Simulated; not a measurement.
Molecular dynamics of C2H11BSi2 (part 1 of 4)

System: C2H11BSi2, SMILES B[SiH2][SiH](C)C.
Method: RKS B3LYP-D4/STO-3G.

It belongs to a series of runs on one base structure; here: dynamics from the start. Figures and captions count atoms from 1; the log counts them from 0 in places.

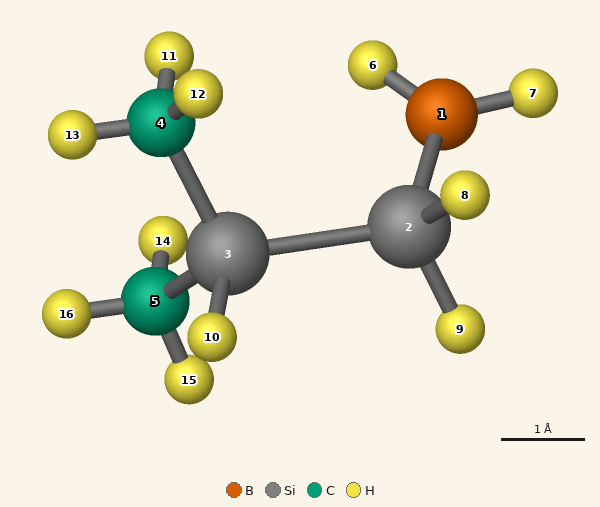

**Figure 1.** The starting structure (ball-and-stick view, seen at a tilt; atoms are numbered from 1 in the order of the input).

Summary

| quantity | value |
| --- | --- |
| outcome | finished |
| mean temperature over the second half | 729 K |
| trajectory | 500 steps, 500 fs |
| ensemble | nvt_nose_hoover |
| temperature in the input | 1000.0 K |
| time step | 1.0 fs |
| potential energy (last step) | −18469.0944 eV |
| mean-field energy (last step) | −18468.5244 eV |
| largest force (length of the vector) (last step) | 4.646 eV/Å |
| hardware | 1 thread of Arm Neoverse V1, 24 GiB of memory available, shared host |
| wall time | 22 min |
| peak memory | 0.11 GiB |

Input
```yaml
crystal:
  periodic: [false, false, false]
  atoms:
    - { symbol: B, position_ang: [-1.114675, -2.36659, -0.191368] }
    - { symbol: Si, position_ang: [0.673836, -1.604263, 0.090914] }
    - { symbol: Si, position_ang: [0.74412, 0.653532, 0.121056] }
    - { symbol: C, position_ang: [0.132104, 1.360361, -1.512241] }
    - { symbol: C, position_ang: [-0.318524, 1.333927, 1.517385] }
    - { symbol: H, position_ang: [-2.074279, -1.703762, -0.332662] }
    - { symbol: H, position_ang: [-1.274773, -3.529398, -0.227244] }
    - { symbol: H, position_ang: [1.544299, -2.118446, -0.948075] }
    - { symbol: H, position_ang: [1.192336, -2.137422, 1.335321] }
    - { symbol: H, position_ang: [2.100622, 1.118193, 0.326879] }
    - { symbol: H, position_ang: [-0.900781, 1.05193, -1.71912] }
    - { symbol: H, position_ang: [0.752583, 1.024225, -2.352921] }
    - { symbol: H, position_ang: [0.153433, 2.45757, -1.503442] }
    - { symbol: H, position_ang: [-1.366231, 1.025072, 1.409255] }
    - { symbol: H, position_ang: [0.031075, 0.981428, 2.496283] }
    - { symbol: H, position_ang: [-0.297843, 2.431044, 1.53428] }
basis:
  gaussian: { orbitals: STO-3G }
hamiltonian:
  xc: b3lyp
  dispersion: d4
md:
  timestep: 1.0
  n_steps: 500
  ensemble: nvt_nose_hoover
  temperature: 1000.0
  initial_velocities: maxwell_boltzmann
  seed: 19201
  temperature_schedule:
    - { n_steps: 125, end_temperature: 1000.0 }
    - { n_steps: 375, end_temperature: 250.0 }
scf:
  lower_state_search: "off"
```

Launched with:
```bash
dft run input.yaml --threads 1 --pin off --max-ram 2048MiB --backend cpu --events-out ev --progress --plain --runs-dir out
```

What the program printed
```
Engine: dft, aarch64-unknown-linux-gnu
Functional definition: B3LYP
  parameter a0 = 0.2
  parameter ax = 0.72
  parameter ac = 0.81
  exchange = (1 - a0 - ax)*slater_x + ax*b88_x + a0*exact_x
  correlation = (1 - ac)*vwn_rpa_c + ac*lyp_c
these checks for a lower state are left out or cut short: stability, starts, cluster_reference, orbital_swaps, neighbouring_geometries, increment
608 factors; integrals over basis functions are off by at most 1.6e-5 eV
mean field evaluation 1: about -18468.2742 eV, gradient 1.8e1 eV
mean field evaluation 2: about -18468.8233 eV, gradient 1.3e1 eV
mean field evaluation 4: about -18469.3807 eV, gradient 3.7e-1 eV
mean field evaluation 8: about -18469.2931 eV, gradient 8.2e-4 eV
mean field -18469.29305495 eV, -678.7340008329 hartree, gradient 9.3e-6 eV, S^2 0.000000; 0 other end points of the search recorded, 0 dependent functions left out
the calculation of the forces begins
reference -18469.29328363 eV, -678.7340092369 hartree; 28, 28 occupied and 16, 16 virtual orbitals, 608 factors
md step     0: t =     0.00 fs  T =  1000.0 K (target 1000.0 K)  F+E_penalty+E_count = -18469.87510855 eV  E_kin = 1.809640 eV  conserved = -18468.06546857 eV  (11 SCF iters)
these checks for a lower state are left out or cut short: stability, starts, cluster_reference, orbital_swaps, neighbouring_geometries, increment
608 factors; integrals over basis functions are off by at most 1.7e-5 eV
mean field evaluation 16: about -18469.0587 eV, gradient 1.4e-1 eV
mean field -18469.05881866 eV, -678.7253928082 hartree, gradient 1.1e-6 eV, S^2 0.000000; 0 other end points of the search recorded, 0 dependent functions left out
the calculation of the forces begins
reference -18469.05904817 eV, -678.7254012425 hartree; 28, 28 occupied and 16, 16 virtual orbitals, 608 factors
md step     1: t =     1.00 fs  T =   880.6 K (target 1000.0 K)  F+E_penalty+E_count = -18469.64181899 eV  E_kin = 1.593515 eV  conserved = -18468.04830863 eV  (17 SCF iters, 5 dispersion substeps)
[... from here on the SCF iterations and repeated set-up lines of each step are left out, up to the last step ...]
md step     2: t =     2.00 fs  T =   650.6 K (target 1000.0 K)  F+E_penalty+E_count = -18469.19465150 eV  E_kin = 1.177274 eV  conserved = -18468.01742086 eV  (17 SCF iters, 5 dispersion substeps)
md step     3: t =     3.00 fs  T =   532.3 K (target 1000.0 K)  F+E_penalty+E_count = -18468.97856925 eV  E_kin = 0.963270 eV  conserved = -18468.01544411 eV  (17 SCF iters, 5 dispersion substeps)
md step     4: t =     4.00 fs  T =   552.0 K (target 1000.0 K)  F+E_penalty+E_count = -18469.03514703 eV  E_kin = 0.998916 eV  conserved = -18468.03655992 eV  (17 SCF iters, 5 dispersion substeps)
md step     5: t =     5.00 fs  T =   559.6 K (target 1000.0 K)  F+E_penalty+E_count = -18469.05972117 eV  E_kin = 1.012685 eV  conserved = -18468.04764306 eV  (17 SCF iters, 5 dispersion substeps)
md step     6: t =     6.00 fs  T =   459.0 K (target 1000.0 K)  F+E_penalty+E_count = -18468.87083027 eV  E_kin = 0.830691 eV  conserved = -18468.04108306 eV  (16 SCF iters, 5 dispersion substeps)
md step     7: t =     7.00 fs  T =   310.0 K (target 1000.0 K)  F+E_penalty+E_count = -18468.57950070 eV  E_kin = 0.560909 eV  conserved = -18468.01986417 eV  (16 SCF iters, 5 dispersion substeps)
md step     8: t =     8.00 fs  T =   263.8 K (target 1000.0 K)  F+E_penalty+E_count = -18468.49245616 eV  E_kin = 0.477395 eV  conserved = -18468.01665006 eV  (16 SCF iters, 5 dispersion substeps)
md step     9: t =     9.00 fs  T =   348.4 K (target 1000.0 K)  F+E_penalty+E_count = -18468.66220575 eV  E_kin = 0.630554 eV  conserved = -18468.03366324 eV  (17 SCF iters, 5 dispersion substeps)
md step    10: t =    10.00 fs  T =   447.6 K (target 1000.0 K)  F+E_penalty+E_count = -18468.84939932 eV  E_kin = 0.809972 eV  conserved = -18468.04208126 eV  (17 SCF iters, 5 dispersion substeps)
md step    11: t =    11.00 fs  T =   478.6 K (target 1000.0 K)  F+E_penalty+E_count = -18468.90530445 eV  E_kin = 0.866074 eV  conserved = -18468.04272461 eV  (17 SCF iters, 5 dispersion substeps)
md step    12: t =    12.00 fs  T =   438.6 K (target 1000.0 K)  F+E_penalty+E_count = -18468.82437680 eV  E_kin = 0.793761 eV  conserved = -18468.03502940 eV  (17 SCF iters, 5 dispersion substeps)
md step    13: t =    13.00 fs  T =   401.3 K (target 1000.0 K)  F+E_penalty+E_count = -18468.74215523 eV  E_kin = 0.726152 eV  conserved = -18468.02134449 eV  (17 SCF iters, 5 dispersion substeps)
md step    14: t =    14.00 fs  T =   453.9 K (target 1000.0 K)  F+E_penalty+E_count = -18468.84343005 eV  E_kin = 0.821390 eV  conserved = -18468.02842103 eV  (17 SCF iters, 5 dispersion substeps)
md step    15: t =    15.00 fs  T =   546.7 K (target 1000.0 K)  F+E_penalty+E_count = -18469.02699653 eV  E_kin = 0.989410 eV  conserved = -18468.04528321 eV  (16 SCF iters, 5 dispersion substeps)
md step    16: t =    16.00 fs  T =   568.0 K (target 1000.0 K)  F+E_penalty+E_count = -18469.05887142 eV  E_kin = 1.027831 eV  conserved = -18468.04029757 eV  (17 SCF iters, 5 dispersion substeps)
md step    17: t =    17.00 fs  T =   547.4 K (target 1000.0 K)  F+E_penalty+E_count = -18469.00279112 eV  E_kin = 0.990513 eV  conserved = -18468.02318539 eV  (17 SCF iters, 5 dispersion substeps)
md step    18: t =    18.00 fs  T =   590.7 K (target 1000.0 K)  F+E_penalty+E_count = -18469.08362431 eV  E_kin = 1.069035 eV  conserved = -18468.02727643 eV  (17 SCF iters, 5 dispersion substeps)
md step    19: t =    19.00 fs  T =   679.7 K (target 1000.0 K)  F+E_penalty+E_count = -18469.25460227 eV  E_kin = 1.229961 eV  conserved = -18468.03941117 eV  (17 SCF iters, 5 dispersion substeps)
md step    20: t =    20.00 fs  T =   728.0 K (target 1000.0 K)  F+E_penalty+E_count = -18469.34040833 eV  E_kin = 1.317382 eV  conserved = -18468.04019046 eV  (16 SCF iters, 5 dispersion substeps)
md step    21: t =    21.00 fs  T =   714.7 K (target 1000.0 K)  F+E_penalty+E_count = -18469.31115677 eV  E_kin = 1.293406 eV  conserved = -18468.03744528 eV  (16 SCF iters, 5 dispersion substeps)
md step    22: t =    22.00 fs  T =   656.1 K (target 1000.0 K)  F+E_penalty+E_count = -18469.20250226 eV  E_kin = 1.187392 eV  conserved = -18468.03728496 eV  (16 SCF iters, 5 dispersion substeps)
md step    23: t =    23.00 fs  T =   565.9 K (target 1000.0 K)  F+E_penalty+E_count = -18469.03227370 eV  E_kin = 1.024083 eV  conserved = -18468.03265745 eV  (17 SCF iters, 5 dispersion substeps)
md step    24: t =    24.00 fs  T =   487.5 K (target 1000.0 K)  F+E_penalty+E_count = -18468.88097581 eV  E_kin = 0.882201 eV  conserved = -18468.02530246 eV  (17 SCF iters, 5 dispersion substeps)
md step    25: t =    25.00 fs  T =   460.3 K (target 1000.0 K)  F+E_penalty+E_count = -18468.83887781 eV  E_kin = 0.833021 eV  conserved = -18468.03433094 eV  (17 SCF iters, 5 dispersion substeps)
md step    26: t =    26.00 fs  T =   434.4 K (target 1000.0 K)  F+E_penalty+E_count = -18468.79492175 eV  E_kin = 0.786150 eV  conserved = -18468.03917385 eV  (18 SCF iters, 5 dispersion substeps)
md step    27: t =    27.00 fs  T =   377.5 K (target 1000.0 K)  F+E_penalty+E_count = -18468.68240038 eV  E_kin = 0.683100 eV  conserved = -18468.03153887 eV  (17 SCF iters, 5 dispersion substeps)
md step    28: t =    28.00 fs  T =   322.5 K (target 1000.0 K)  F+E_penalty+E_count = -18468.58202871 eV  E_kin = 0.583582 eV  conserved = -18468.03235056 eV  (18 SCF iters, 5 dispersion substeps)
md step    29: t =    29.00 fs  T =   279.9 K (target 1000.0 K)  F+E_penalty+E_count = -18468.49842800 eV  E_kin = 0.506569 eV  conserved = -18468.02727260 eV  (18 SCF iters, 5 dispersion substeps)
md step    30: t =    30.00 fs  T =   285.5 K (target 1000.0 K)  F+E_penalty+E_count = -18468.50034789 eV  E_kin = 0.516629 eV  conserved = -18468.02062752 eV  (18 SCF iters, 5 dispersion substeps)
md step    31: t =    31.00 fs  T =   375.2 K (target 1000.0 K)  F+E_penalty+E_count = -18468.66836324 eV  E_kin = 0.678954 eV  conserved = -18468.02815562 eV  (18 SCF iters, 5 dispersion substeps)
md step    32: t =    32.00 fs  T =   492.6 K (target 1000.0 K)  F+E_penalty+E_count = -18468.89153103 eV  E_kin = 0.891382 eV  conserved = -18468.04141188 eV  (17 SCF iters, 5 dispersion substeps)
md step    33: t =    33.00 fs  T =   538.2 K (target 1000.0 K)  F+E_penalty+E_count = -18468.97536675 eV  E_kin = 0.974006 eV  conserved = -18468.04571236 eV  (16 SCF iters, 5 dispersion substeps)
md step    34: t =    34.00 fs  T =   487.0 K (target 1000.0 K)  F+E_penalty+E_count = -18468.86788026 eV  E_kin = 0.881233 eV  conserved = -18468.03416374 eV  (17 SCF iters, 5 dispersion substeps)
md step    35: t =    35.00 fs  T =   436.0 K (target 1000.0 K)  F+E_penalty+E_count = -18468.75659323 eV  E_kin = 0.789030 eV  conserved = -18468.01802128 eV  (17 SCF iters, 5 dispersion substeps)
md step    36: t =    36.00 fs  T =   500.1 K (target 1000.0 K)  F+E_penalty+E_count = -18468.87499888 eV  E_kin = 0.904941 eV  conserved = -18468.02360133 eV  (17 SCF iters, 5 dispersion substeps)
md step    37: t =    37.00 fs  T =   640.8 K (target 1000.0 K)  F+E_penalty+E_count = -18469.14673145 eV  E_kin = 1.159603 eV  conserved = -18468.04454271 eV  (17 SCF iters, 5 dispersion substeps)
md step    38: t =    38.00 fs  T =   703.2 K (target 1000.0 K)  F+E_penalty+E_count = -18469.26236082 eV  E_kin = 1.272598 eV  conserved = -18468.05183494 eV  (17 SCF iters, 5 dispersion substeps)
md step    39: t =    39.00 fs  T =   631.4 K (target 1000.0 K)  F+E_penalty+E_count = -18469.10848382 eV  E_kin = 1.142530 eV  conserved = -18468.03273338 eV  (16 SCF iters, 5 dispersion substeps)
md step    40: t =    40.00 fs  T =   548.4 K (target 1000.0 K)  F+E_penalty+E_count = -18468.93951163 eV  E_kin = 0.992408 eV  conserved = -18468.01813221 eV  (16 SCF iters, 5 dispersion substeps)
md step    41: t =    41.00 fs  T =   561.3 K (target 1000.0 K)  F+E_penalty+E_count = -18468.96528611 eV  E_kin = 1.015707 eV  conserved = -18468.02470183 eV  (17 SCF iters, 5 dispersion substeps)
md step    42: t =    42.00 fs  T =   634.9 K (target 1000.0 K)  F+E_penalty+E_count = -18469.10380696 eV  E_kin = 1.148930 eV  conserved = -18468.03451597 eV  (17 SCF iters, 5 dispersion substeps)
md step    43: t =    43.00 fs  T =   686.4 K (target 1000.0 K)  F+E_penalty+E_count = -18469.19845495 eV  E_kin = 1.242122 eV  conserved = -18468.04105665 eV  (17 SCF iters, 5 dispersion substeps)
md step    44: t =    44.00 fs  T =   656.8 K (target 1000.0 K)  F+E_penalty+E_count = -18469.14272013 eV  E_kin = 1.188642 eV  conserved = -18468.04405712 eV  (17 SCF iters, 5 dispersion substeps)
md step    45: t =    45.00 fs  T =   541.4 K (target 1000.0 K)  F+E_penalty+E_count = -18468.91731879 eV  E_kin = 0.979688 eV  conserved = -18468.03238159 eV  (17 SCF iters, 5 dispersion substeps)
md step    46: t =    46.00 fs  T =   439.7 K (target 1000.0 K)  F+E_penalty+E_count = -18468.71482047 eV  E_kin = 0.795760 eV  conserved = -18468.01780494 eV  (16 SCF iters, 5 dispersion substeps)
md step    47: t =    47.00 fs  T =   440.8 K (target 1000.0 K)  F+E_penalty+E_count = -18468.72817602 eV  E_kin = 0.797734 eV  conserved = -18468.03286475 eV  (16 SCF iters, 5 dispersion substeps)
md step    48: t =    48.00 fs  T =   452.3 K (target 1000.0 K)  F+E_penalty+E_count = -18468.75915098 eV  E_kin = 0.818480 eV  conserved = -18468.04691954 eV  (17 SCF iters, 5 dispersion substeps)
md step    49: t =    49.00 fs  T =   378.8 K (target 1000.0 K)  F+E_penalty+E_count = -18468.60902915 eV  E_kin = 0.685509 eV  conserved = -18468.03341533 eV  (18 SCF iters, 5 dispersion substeps)
md step    50: t =    50.00 fs  T =   295.9 K (target 1000.0 K)  F+E_penalty+E_count = -18468.44374567 eV  E_kin = 0.535457 eV  conserved = -18468.02122353 eV  (18 SCF iters, 5 dispersion substeps)
md step    51: t =    51.00 fs  T =   288.8 K (target 1000.0 K)  F+E_penalty+E_count = -18468.43241586 eV  E_kin = 0.522572 eV  conserved = -18468.02548917 eV  (18 SCF iters, 5 dispersion substeps)
md step    52: t =    52.00 fs  T =   335.6 K (target 1000.0 K)  F+E_penalty+E_count = -18468.51912964 eV  E_kin = 0.607296 eV  conserved = -18468.03045678 eV  (18 SCF iters, 5 dispersion substeps)
md step    53: t =    53.00 fs  T =   391.4 K (target 1000.0 K)  F+E_penalty+E_count = -18468.61707848 eV  E_kin = 0.708223 eV  conserved = -18468.03103492 eV  (17 SCF iters, 5 dispersion substeps)
md step    54: t =    54.00 fs  T =   441.7 K (target 1000.0 K)  F+E_penalty+E_count = -18468.70418782 eV  E_kin = 0.799358 eV  conserved = -18468.03117754 eV  (17 SCF iters, 5 dispersion substeps)
md step    55: t =    55.00 fs  T =   489.7 K (target 1000.0 K)  F+E_penalty+E_count = -18468.78435454 eV  E_kin = 0.886120 eV  conserved = -18468.02933736 eV  (16 SCF iters, 5 dispersion substeps)
md step    56: t =    56.00 fs  T =   556.6 K (target 1000.0 K)  F+E_penalty+E_count = -18468.89719633 eV  E_kin = 1.007287 eV  conserved = -18468.02644829 eV  (16 SCF iters, 5 dispersion substeps)
md step    57: t =    57.00 fs  T =   659.3 K (target 1000.0 K)  F+E_penalty+E_count = -18469.08315955 eV  E_kin = 1.193168 eV  conserved = -18468.03294259 eV  (16 SCF iters, 5 dispersion substeps)
md step    58: t =    58.00 fs  T =   746.0 K (target 1000.0 K)  F+E_penalty+E_count = -18469.24394135 eV  E_kin = 1.350026 eV  conserved = -18468.04435937 eV  (16 SCF iters, 5 dispersion substeps)
md step    59: t =    59.00 fs  T =   744.1 K (target 1000.0 K)  F+E_penalty+E_count = -18469.22678512 eV  E_kin = 1.346501 eV  conserved = -18468.03873661 eV  (16 SCF iters, 5 dispersion substeps)
md step    60: t =    60.00 fs  T =   681.7 K (target 1000.0 K)  F+E_penalty+E_count = -18469.09535982 eV  E_kin = 1.233641 eV  conserved = -18468.02789178 eV  (16 SCF iters, 5 dispersion substeps)
md step    61: t =    61.00 fs  T =   637.1 K (target 1000.0 K)  F+E_penalty+E_count = -18469.00368131 eV  E_kin = 1.152954 eV  conserved = -18468.02410721 eV  (16 SCF iters, 5 dispersion substeps)
md step    62: t =    62.00 fs  T =   638.2 K (target 1000.0 K)  F+E_penalty+E_count = -18469.00354890 eV  E_kin = 1.154866 eV  conserved = -18468.02910248 eV  (16 SCF iters, 5 dispersion substeps)
md step    63: t =    63.00 fs  T =   649.1 K (target 1000.0 K)  F+E_penalty+E_count = -18469.02067046 eV  E_kin = 1.174694 eV  conserved = -18468.03357105 eV  (16 SCF iters, 5 dispersion substeps)
md step    64: t =    64.00 fs  T =   635.2 K (target 1000.0 K)  F+E_penalty+E_count = -18468.98526219 eV  E_kin = 1.149450 eV  conserved = -18468.03062951 eV  (17 SCF iters, 5 dispersion substeps)
md step    65: t =    65.00 fs  T =   607.9 K (target 1000.0 K)  F+E_penalty+E_count = -18468.92696488 eV  E_kin = 1.100071 eV  conserved = -18468.02876594 eV  (17 SCF iters, 5 dispersion substeps)
md step    66: t =    66.00 fs  T =   574.3 K (target 1000.0 K)  F+E_penalty+E_count = -18468.86479368 eV  E_kin = 1.039315 eV  conserved = -18468.03412366 eV  (17 SCF iters, 5 dispersion substeps)
md step    67: t =    67.00 fs  T =   509.5 K (target 1000.0 K)  F+E_penalty+E_count = -18468.73847214 eV  E_kin = 0.921957 eV  conserved = -18468.03143301 eV  (17 SCF iters, 5 dispersion substeps)
md step    68: t =    68.00 fs  T =   445.9 K (target 1000.0 K)  F+E_penalty+E_count = -18468.60456819 eV  E_kin = 0.806886 eV  conserved = -18468.01819265 eV  (17 SCF iters, 5 dispersion substeps)
md step    69: t =    69.00 fs  T =   461.5 K (target 1000.0 K)  F+E_penalty+E_count = -18468.63576314 eV  E_kin = 0.835076 eV  conserved = -18468.02657715 eV  (17 SCF iters, 5 dispersion substeps)
md step    70: t =    70.00 fs  T =   498.3 K (target 1000.0 K)  F+E_penalty+E_count = -18468.71516402 eV  E_kin = 0.901797 eV  conserved = -18468.04501481 eV  (17 SCF iters, 5 dispersion substeps)
```
